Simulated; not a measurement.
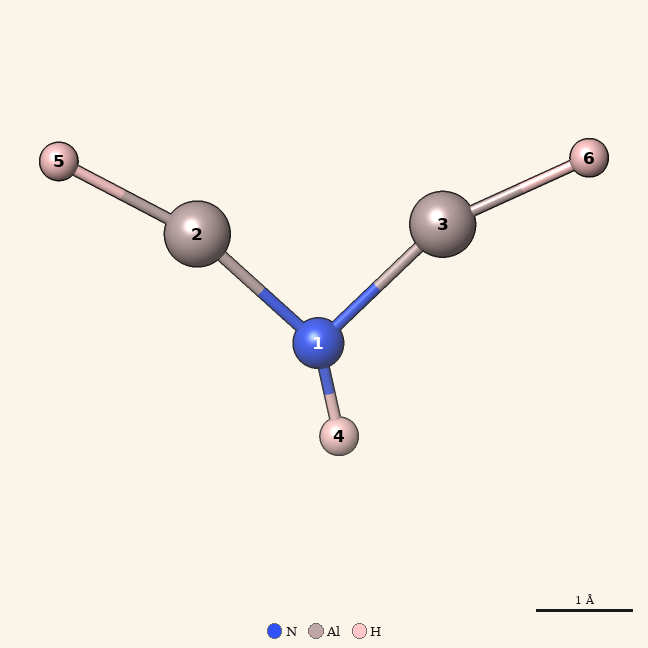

Simulated data, not a measurement (program: the program).

Orthographic view. Depth is shown by fading: the farther an atom, the more it takes the colour of the background. Geometry: atoms displaced at random (about 0.1 Å) from a stationary point of GFN2-xTB.

Give the geometry as a Z-matrix, atoms in numerical order, with these reference atoms: 2 to 1; 3 to 1, 2; 4 to 1, 2, 3; 5 to 2, 3, 1; 6 to 3, 1, 4.

```
N  
Al   1   1.747
Al   1   1.847   2    91.7
H    1   1.051   2   145.2   3  -178.2
H    2   1.663   3   148.6   1   177.6
H    3   1.711   1   160.9   4    -6.5
```

Run time: the CCSD(T)/def2-TZVPP run behind this (6 atoms in its input) took 39 s of wall time on 4 threads (processor not recorded). The program was a development build.
